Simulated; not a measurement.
**doublet AlH+ at 6 levels**

Aim: a comparison of 6 runs (U-r2SCAN/3-21G, U-wB97M-V/3-21G, U-wB97X/3-21G, UB3LYP/3-21G, UCCSD/3-21G, UCCSD(T)/3-21G) of doublet AlH+. 

Program for the calculation: unnamed code.

45 further runs of the same task are left out: 45 set aside as unsound or not needed.

**1. The structure to begin with**

The species is AlH+ (2 atoms), meant as a doublet with charge +1. SMILES of the parent species: `[AlH]`. Geometry: relaxed at PBE0-D4/def2-TZVP. That shape belongs to the parent species and isn't relaxed for this state.

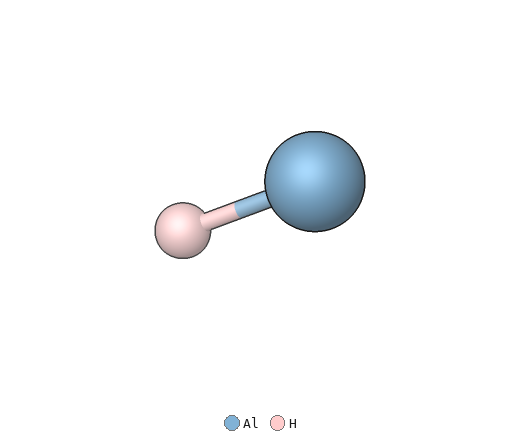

The structure, seen from a chosen angle (aluminium light blue, hydrogen pink).

**2. A single-point energy at U-r2SCAN/3-21G (run 1)**

job.yaml reads:

```yaml
basis:
  gaussian: {orbitals: 3-21G.json}
crystal:
  periodic: [false, false, false]
  atoms:
    - {symbol: Al, position_ang: [-0.000000, 0.000000, -0.025640]}
    - {symbol: H, position_ang: [0.000000, -0.000000, 1.639110]}
total_charge: 1
magnetization: {spin_polarized: true, initial_magnetization: 1}
hamiltonian: {xc: {name: r2SCAN}}
accuracy: high
```

The basis set 3-21G is read from a file made from the Basis Set Exchange's data (not shown).

On the command line:

```sh
$ dft run job.yaml --threads 1 --pin off --max-ram 3480MiB --events-out events.jsonl --progress --plain --runs-dir runs
```

Log:

```text
Warning: RAYON_NUM_THREADS=1 ignored (pool sized by the plan → 1); use --threads N
Functional definition: r2SCAN
  name "r2SCAN"
  parameter k0 = 0.174
  parameter k1 = 0.065
  parameter a1 = 4.9479
  exchange = r2scan_x(k0 = k0, k1 = k1, a1 = a1)
  correlation = r2scan_c
280 factors; integrals over basis functions are off by at most 2.6e-9 eV
mean field evaluation 1: about -6564.6538 eV, gradient 8.5e0 eV
mean field evaluation 2: about -6564.8535 eV, gradient 7.2e0 eV
mean field evaluation 4: about -6565.5827 eV, gradient 1.4e-1 eV
mean field evaluation 8: about -6565.5796 eV, gradient 7.1e-3 eV
mean field evaluation 16: about -6565.5796 eV, gradient 1.7e-8 eV
mean field -6565.57959723 eV, -241.2805998884 hartree, gradient 1.3e-8 eV, S^2 0.762101; 0 other end points of the search recorded, 0 dependent functions left out
reference -6565.57960047 eV, -241.2806000075 hartree; 7, 6 occupied and 8, 9 virtual orbitals, 280 factors
Total energy: -6565.57960047 eV, -241.2806000075 hartree
```

It took 1.6 s on 1 thread of Arm Neoverse V2, shared host; peak memory 0.14 GiB.

**3. The energy at U-wB97M-V/3-21G (run 2)**

run.yaml reads:

```yaml
crystal:
  periodic: [false, false, false]
  atoms:
    - {symbol: Al, position_ang: [-0.000000, 0.000000, -0.025640]}
    - {symbol: H, position_ang: [0.000000, -0.000000, 1.639110]}
basis:
  gaussian:
    orbitals: 3-21G.json
magnetization:
  spin_polarized: true
  initial_magnetization: 1
total_charge: 1
accuracy: high
hamiltonian:
  xc: {name: wB97M-V}
```

The basis set 3-21G is read from a file made from the Basis Set Exchange's data (not shown).

On the command line:

```sh
$ dft run run.yaml --threads 1 --pin off --max-ram 3480MiB --events-out events.jsonl --progress --plain --runs-dir runs
```

Log, cut to the lines that bear on the results:

```text
Warning: RAYON_NUM_THREADS=1 ignored (pool sized by the plan → 1); use --threads N
Functional definition: wB97M-V
  name "wB97M-V"
[...]
  gx(w, u) = 1 - cx + cx01*u + cx10*w
  gss(w, u) = css00 + css04*u^4 + css10*w + css20*w^2 + css43*w^4*u^3
  gos(w, u) = cos00 + cos10*w + (cos20 + cos21*u)*w^2 + (cos60 + cos61*u)*w^6
[...]
      + integral(e_c_pw_mod_opposite_spin*gos(b97_w_opposite, b97_u_opposite)) + vv10(b, c)
280 factors; integrals over basis functions are off by at most 2.6e-9 eV
121 factors; integrals over basis functions are off by at most 9.6e-10 eV
[...]
mean field -6566.48980035 eV, -241.3140492361 hartree, gradient 9.2e-8 eV, S^2 0.756975; 0 other end points of the search recorded, 0 dependent functions left out
reference -6566.48980331 eV, -241.3140493449 hartree; 7, 6 occupied and 8, 9 virtual orbitals, 280 factors
Total energy: -6566.48980331 eV, -241.3140493449 hartree
```

Run time: 6.9 s. Hardware: 1 thread of Arm Neoverse V2, shared host; peak memory 0.3 GiB.

Runs 3 to 5 aren't shown in full; the table further down has their settings and results.

**4. The energy at UCCSD(T)/3-21G (run 6)**

run.yaml reads:

```yaml
crystal:
  periodic: [false, false, false]
  atoms:
    - symbol: Al
      position_ang: [-0.000000, 0.000000, -0.025640]
    - symbol: H
      position_ang: [0.000000, -0.000000, 1.639110]
basis:
  gaussian:
    orbitals: 3-21G.json
total_charge: 1
magnetization:
  spin_polarized: true
  initial_magnetization: 1
correlation:
  method: ccsd_t
  frozen_orbitals: {Al: 5, H: 0}
accuracy: high
scf:
  omitted_lower_state_checks: [cluster_reference, increment]
```

The basis set 3-21G is read from a file made from the Basis Set Exchange's data (not shown).

On the command line:

```sh
$ dft run run.yaml --threads 1 --pin off --max-ram 3480MiB --events-out events.jsonl --progress --plain --runs-dir runs
```

Log, cut to the lines that bear on the results:

```text
Warning: RAYON_NUM_THREADS=1 ignored (pool sized by the plan → 1); use --threads N
Functional definition: HF
  name "HF"
[...]
280 factors; integrals over basis functions are off by at most 2.6e-9 eV
[...]
mean field -6554.14154873 eV, -240.8602593590 hartree, gradient 1.8e-8 eV, S^2 0.785390; 0 other end points of the search recorded, 0 dependent functions left out
5 core orbitals not correlated: weight in the atoms' cores, before any rotation towards them, 1.000 or more for the frozen orbitals, at most 0.000 for the correlated occupied ones
reference -6554.14154873 eV, -240.8602593590 hartree; 2, 1 occupied and 8, 9 virtual orbitals, 280 factors
second order -0.48144230 eV of doubles, -0.00000000 eV of singles
cycle   1  -0.66200109 eV  change   -1.8e-1 eV  update   5.1e-2
[...]
cycle  18  -0.84233926 eV  change  -2.6e-11 eV  update  1.4e-10
perturbative correction -0.00726240 eV, -0.0002668881 hartree
Total energy: -6554.99115038 eV, -240.8914816439 hartree
Checks for a lower state left out: cluster_reference, increment
```

Wall time 0.16 s (1 thread of Arm Neoverse V2, shared host).

**5. All runs side by side**

| run | level | frozen core orbitals | energy (Eh) | ⟨S²⟩ | wall time |
| --- | --- | --- | --- | --- | --- |
| 1 | U-r2SCAN/3-21G | – | -241.280600 | 0.762 | 1.6 s |
| 2 | U-wB97M-V/3-21G | – | -241.314049 | 0.757 | 6.9 s |
| 3 | U-wB97X/3-21G | – | -241.316541 | 0.759 | 3.6 s |
| 4 | UB3LYP/3-21G | – | -241.351228 | 0.759 | 0.66 s |
| 5 | UCCSD/3-21G | 5 | -240.891215 | 0.785 | 0.16 s |
| 6 | UCCSD(T)/3-21G | 5 | -240.891482 | 0.785 | 0.16 s |

**6. Outcome**

| quantity | value |
| --- | --- |
| run 6: total energy | -240.89148 Eh |
| run 6: correlation energy (5 core orbitals frozen) | -31.2 mEh |
| run 6: (T) correction | -0.27 mEh |
| run 6: ⟨S²⟩ of the reference determinant | 0.785 |
| run 6: T1 diagnostic | 0.026 |

**Reading.** Totals of different functionals can't be ranked against each other. All runs together took 13 s, the longest 6.9 s.
